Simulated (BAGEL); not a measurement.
# CH8GeSSi+ (SMILES [SiH3][CH]([SH+])[GeH3]): an attempt with BAGEL

Aim: a single-point energy of CH8GeSSi+.

The calculation is run with BAGEL 1.2.2.

**1. The structure to begin with**

CH8GeSSi+: 12 atoms, total charge +1, spin state doublet. As SMILES, `[SiH3][CH]([SH+])[GeH3]`. The start is not the relaxed shape.

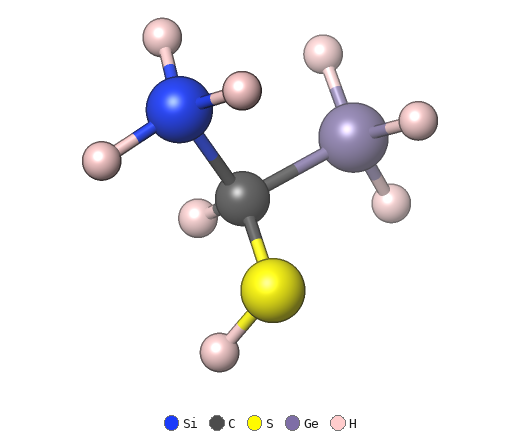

The structure, seen from a chosen angle (silicon blue, carbon dark grey, sulfur yellow, germanium purple, hydrogen pink).

**2. The job**

Input file calc.json:

```json
{ "bagel" : [

{
  "title" : "molecule",
  "basis" : "6-31gs.json",
  "df_basis" : "6-31gs-autoaux.json",
  "angstrom" : true,
  "geometry" : [
    { "atom" : "Si", "xyz" : [      -1.149690,       1.235040,      -0.386689 ] },
    { "atom" : "C", "xyz" : [      -0.303120,      -0.348530,       0.535451 ] },
    { "atom" : "S", "xyz" : [       0.603870,       0.205110,       1.928351 ] },
    { "atom" : "Ge", "xyz" : [       0.968710,      -1.204950,      -0.812729 ] },
    { "atom" : "H", "xyz" : [      -1.807820,       0.606260,      -1.529009 ] },
    { "atom" : "H", "xyz" : [      -2.039940,       1.721460,       0.666991 ] },
    { "atom" : "H", "xyz" : [      -0.028750,       2.117520,      -0.695499 ] },
    { "atom" : "H", "xyz" : [      -1.093080,      -1.030440,       0.837551 ] },
    { "atom" : "H", "xyz" : [      -0.141150,      -0.319570,       2.917051 ] },
    { "atom" : "H", "xyz" : [       2.178360,      -0.129620,      -1.062020 ] },
    { "atom" : "H", "xyz" : [       0.160880,      -1.485540,      -2.032869 ] },
    { "atom" : "H", "xyz" : [       1.442180,      -2.441980,      -0.117299 ] }
  ]
},

{
  "title" : "rohf",
  "charge" : 1,
  "nopen" : 1,
  "thresh" : 1.0e-6,
  "thresh_overlap" : 1.0e-6
},

{
  "title" : "print",
  "file" : "orbitals.molden",
  "orbitals" : true
},

{
  "title" : "localize",
  "algorithm" : "pm",
  "lowdin" : true
}

]}
```

Launch:

```console
BAGEL_NUM_THREADS=1 BAGEL calc.json > calc.out
```

Log:

```text
* using 1 threads per process

  ===============================================================
  ===============================================================

  *** Geometry ***

  { "atom" : "Si", "xyz" : [     -2.172599,      2.333887,     -0.730736 ] },
  { "atom" : "C", "xyz" : [     -0.572814,     -0.658626,      1.011856 ] },
  { "atom" : "S", "xyz" : [      1.141149,      0.387602,      3.644055 ] },
  { "atom" : "Ge", "xyz" : [      1.830597,     -2.277025,     -1.535835 ] },
  { "atom" : "H", "xyz" : [     -3.416285,      1.145665,     -2.889408 ] },
  { "atom" : "H", "xyz" : [     -3.854928,      3.253088,      1.260430 ] },
  { "atom" : "H", "xyz" : [     -0.054330,      4.001533,     -1.314303 ] },
  { "atom" : "H", "xyz" : [     -2.065622,     -1.947249,      1.582742 ] },
  { "atom" : "H", "xyz" : [     -0.266735,     -0.603900,      5.512427 ] },
  { "atom" : "H", "xyz" : [      4.116504,     -0.244946,     -2.006927 ] },
  { "atom" : "H", "xyz" : [      0.304019,     -2.807264,     -3.841566 ] },
  { "atom" : "H", "xyz" : [      2.725325,     -4.614673,     -0.221663 ] },

  Number of auxiliary basis functions:      828

  Since a DF basis is specified, we compute 2- and 3-index integrals:
    o Being stored without compression. Storage requirement is 0.064 GB

  Number of basis functions:       98
  Number of electrons      :       76

    * METHOD: MOLECULE                             3.81

  *** Open-shell HF ***

  === Nuclear Repulsion ===
   421.7911284524

      * DIIS with orbital gradients will be used.

  === ROHF iteration (6-31gs.json) ===
      0      -2803.60720199          0.01579399           1.74
      1      -2803.69063812          0.00454292           1.97
      2      -2803.69710213          0.00188278           1.89
      3      -2803.69822057          0.00081064           2.61
      4      -2803.69873447          0.00044361           2.80
      5      -2803.69901412          0.00034574           1.74
      6      -2803.69940062          0.00019425           3.10
      7      -2803.69957113          0.00007226           2.16
      8      -2803.69969178          0.00002866           2.09
      9      -2803.69968738          0.00001074           1.99
     10      -2803.69969358          0.00000460           2.45
     11      -2803.69969826          0.00000248           1.74
     12      -2803.69969770          0.00000112           2.86
     13      -2803.69969820          0.00000066           2.74
    * SCF iteration converged.

    * S^2 (ROHF) is 0.7500

    * Permanent dipole moment:
           (    0.722931,    -0.340356,    -1.458047) a.u.

    * METHOD: ROHF                                34.34

    * METHOD: PRINT                                0.05

  ERROR: EXCEPTION RAISED:  Localize is not implemented for UHF/ROHF
```

Run time: 39 s. Hardware: 1 thread of Intel Xeon at 2.50GHz (Skylake/Cascade Lake), shared host; peak memory 0.26 GiB.

**3. What went wrong**

The program broke off before the end.

The telling line is `ERROR: EXCEPTION RAISED:  Localize is not implemented for UHF/ROHF`. The program turns down these settings as typed.
